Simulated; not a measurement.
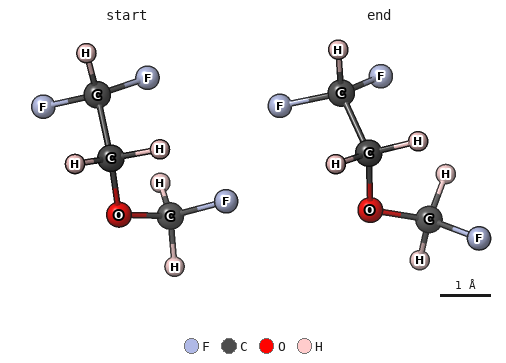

The structure of C₃H₅F₃O (coarse preliminary run) before (left) and after (right) a relaxation, at one scale.

Style: ball-and-stick. Shown from a free direction.

The start comes from a force field.

Level of theory: RKS PBE-D4/def2-SVP.

Input
```yaml
crystal:
  periodic: [false, false, false]
  atoms:
    - {symbol: F, position_ang: [-0.776700, -1.722700, 0.997700]}
    - {symbol: C, position_ang: [0.275200, -0.959000, 1.299500]}
    - {symbol: O, position_ang: [0.976100, -0.719300, 0.092000]}
    - {symbol: C, position_ang: [0.280800, -0.170900, -0.956600]}
    - {symbol: C, position_ang: [-0.372200, 1.197700, -0.702600]}
    - {symbol: F, position_ang: [-1.315900, 1.171300, 0.288200]}
    - {symbol: F, position_ang: [0.620700, 2.052500, -0.249000]}
    - {symbol: H, position_ang: [0.935100, -1.528200, 1.976200]}
    - {symbol: H, position_ang: [-0.005200, -0.006800, 1.834500]}
    - {symbol: H, position_ang: [-0.587100, -0.889800, -1.180100]}
    - {symbol: H, position_ang: [0.861500, -0.113000, -1.799200]}
    - {symbol: H, position_ang: [-0.815400, 1.633000, -1.566500]}
basis:
  gaussian: {orbitals: def2-SVP}
hamiltonian: {xc: pbe, dispersion: d4}
relax: {f_tol: 0.03, max_steps: 200}
```

Launched with:
```bash
dft run in.yaml --threads 2 --pin off --events-out ev --progress --plain --max-ram 32768MiB --backend cpu
```

Summarise the run.

The largest moves after the best rigid fit, 0.81 Å, are those of F1 and H9. By element the largest moves are F 0.81 Å, H 0.81 Å, O 0.23 Å, C 0.19 Å. Near-neighbour distances that change, for instance: C4–H11 1.025 → 1.110 Å, F1–C2 1.334 → 1.389 Å, C5–H12 1.064 → 1.117 Å, O3–C4 1.372 → 1.418 Å. Among the angles between lasting bonds that change: F1–C2–H9 113.2° → 107.2°, O3–C4–H10 106.3° → 111.8°, H8–C2–H9 107.1° → 111.3°. Among other motions, groups turn about O3–C4 by about 30°. Over 12 accepted moves (13 points after the start) the energy falls by 0.474 eV. Largest force component: 4.6 eV/Å at the start, 0.022 eV/Å at the end. The line search rejected the trial step at point 10 of the run, counted from 0.
